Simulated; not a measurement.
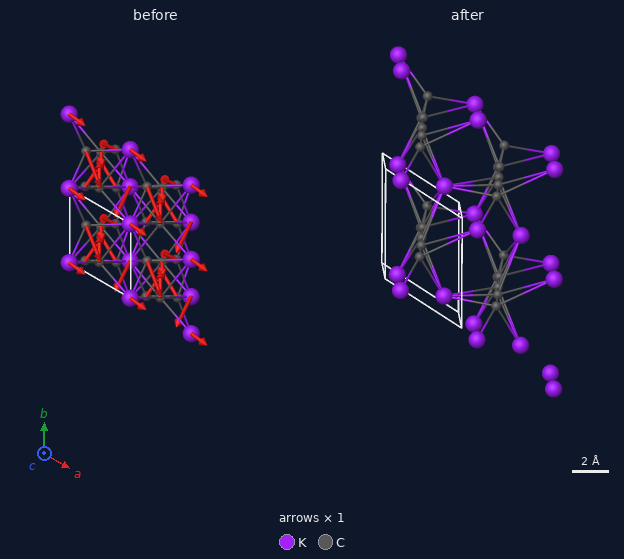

The structure of crystalline KC3 (built on the TiAl3 (D0_22)_139 type) (coarse preliminary run) before (left) and after (right) a relaxation, at one scale. The red arrows give the displacements (the part carried along by the change of the cell is left out), at their true length.

The picture is a ball-and-stick view of the cell of the calculation, reduced to other axes, repeated 2 × 2 × 1 with one cell outlined, seen along the c axis. Lengths and directions refer to the drawn axes.

Theory: DFT PBE, scalar-relativistic, plane waves, PAW. Settings: plane-wave cutoff 420 eV; k-point mesh 6 × 6 × 6; occupations gaussian; smearing width 0.1 eV; no spin polarisation; cell and atoms relaxed; force threshold 0.015 eV/Å; at most 120 steps.

Question: Summarise the run.

Answer: The run was cut off at its time limit before the relaxation converged, so the last structure is only a point on the way. The largest move relative to the cell is that of a C atom, 2.44 Å roughly along [−1 0 −3]. By element the largest moves are C 2.44 Å, K 2.38 Å. Cell: a 4.106 → 5.129 Å (+24.9 %), b 4.147 → 6.152 Å (+48.3 %), c 7.008 → 6.294 Å (−10.2 %), α 90.6° → 103.3°, β 106.4° → 92.0°, γ 118.6° → 121.2°. Volume +64.2 %. Near-neighbour distances that change, for instance: C–K 2.622 → 7.628 Å, C–K 2.935 → 6.979 Å, C–K 2.431 → 6.133 Å, C–K 2.902 → 6.572 Å. New bonds form: C–C (2.38 → 1.44 Å), C–C (2.40 → 1.37 Å), C–C (2.42 → 1.27 Å), C–C (2.46 → 1.42 Å). Bonds break: C–K (2.43 → 6.13 Å), C–K (2.44 → 5.42 Å), C–K (2.49 → 5.91 Å), C–K (2.54 → 4.57 Å). Among the angles between lasting bonds that change: C–K–C 57.9° → 122.8°, C–K–C 175.9° → 128.8°, C–K–C 72.4° → 117.4°. The space group stays P1 (No. 1). Over 73 accepted moves (84 points after the start) the energy falls by 26.502 eV per cell of the calculation. The largest force component goes from 0.77 to 0.081 eV/Å. Pressure: −0.26 GPa at the start and −0.14 GPa at the end. The line search rejected the trial steps at points 16, 27, 34, 47, 56, 60, 62, 73 and more of the run. The SCF was repeated twice at an unchanged geometry on a basis and grid sized afresh for the cell, which shifted the energy by 0.568 eV per cell of the calculation at most.

Cost: the PBE cell relaxation behind this (8 atoms in its input) was stopped at its time limit after 25 min of wall time on one thread of Intel Xeon 6975P-C (Granite Rapids), with a peak memory of 0.69 GiB. Command: `dft run input.yaml --threads 1 --pin off --max-ram 2560MiB --backend cpu --events-out ev --progress --plain --runs-dir out`. The host was shared with other jobs. The program was a development build.
